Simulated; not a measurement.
System: Rb₃S₄.

Input file:

```
crystal:
  lattice:
    - [2.5904871046, -2.5907243858, 0.0]
    - [2.5904871046, 2.5907243858, 0.0]
    - [0.0, 0.0, 14.6593911634]
  atoms:
    - { symbol: Rb, position: [0.5, 0.5, 0.2037356331] }
    - { symbol: Rb, position: [0.5, 0.5, 0.5] }
    - { symbol: Rb, position: [0.5, 0.5, 0.7962643669] }
    - { symbol: S, position: [0.0, 0.0, 0.3441786527] }
    - { symbol: S, position: [0.0, 0.0, 0.6558213473] }
    - { symbol: S, position: [0.0, 0.5, 0.0] }
    - { symbol: S, position: [0.5, 0.0, 0.0] }
basis:
  ecutwfc: 420
kpoints:
  mp_grid: { grid: [10, 10, 4] }
  band_path:
    path:
      - [[0.0, 0.0, 0.0], [0.0, 0.5, 0.0], [0.5, 0.4999542, 0.0], [0.0, 0.0, 0.0], [0.0, 0.0, 0.5], [0.0, 0.5, 0.5], [0.5, 0.4999542, 0.5], [0.0, 0.0, 0.5]]
      - [[0.0, 0.5, 0.0], [0.0, 0.5, 0.5]]
      - [[0.5, 0.4999542, 0.0], [0.5, 0.4999542, 0.5]]
    npoints: 14
hamiltonian:
  xc: pbe
scf:
  occupations: { method: gaussian, width: 0.1 }
  n_extra_bands: 17
output:
  forces: true
  stress: true
  eigenvalues: true
  populations: true
  dos: { projected: true, de: 0.02, nscf_kmesh: { grid: [12, 12, 5] } }
  bader: true
  write_density: true
  write_potential: true
  elf: true
  volumetric_format: npy
```

Command:

```sh
dft run input.yaml --threads 1 --pin off --max-ram 2560MiB --backend cpu --events-out ev --progress --plain --runs-dir out
```

Below, planes, directions and counts refer to the conventional cell (a = 3.66 Å, b = 3.66 Å, c = 14.66 Å, α = 90.00°, β = 90.00°, γ = 90.01°).

Space group P4/mmm (the run itself found Cmmm); a structure generated by program, which may or may not match a known phase; computed without spin polarisation.

The calculation used an electronic-structure code, DFT PBE, scalar-relativistic, plane waves, PAW.

Question: What can the converged valence pseudo-density and electron localisation function tell about the bonding?

Answer: Rb–S (3.31 Å): the density is about 0.09 e/Å³ at the midpoint; the ELF is about 0.10 at the midpoint; no localised pair shows between them.
Rb–S (3.45 Å): the density is about 0.07 e/Å³ at the midpoint; the ELF is about 0.05 at the midpoint: no localised pair shows between them.
Bader's partition of the density gives Rb +0.78 and S −0.88 to −0.29 e.

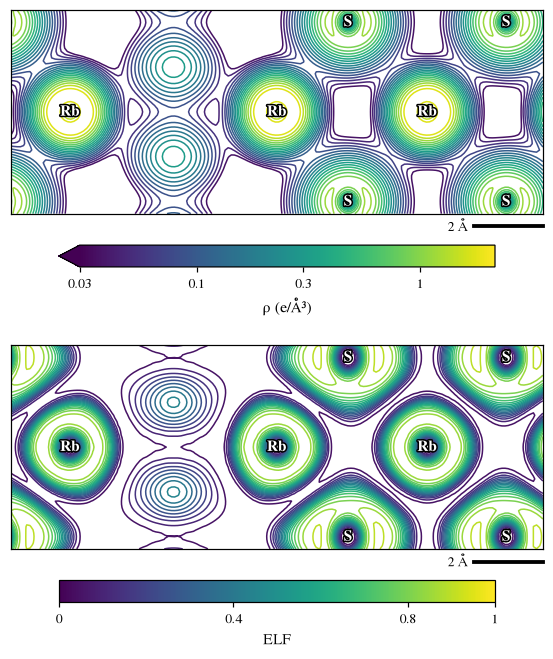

Computed valence pseudo-density and electron localisation function on the (110) plane of the conventional cell, in this order. 

The PBE single point behind this (7 atoms in its input) needed 4.3 min on one thread of Intel Xeon at 2.5 GHz (Skylake/Cascade Lake), with a peak memory of 0.98 GiB. The host was shared with other jobs. The program was a development build.
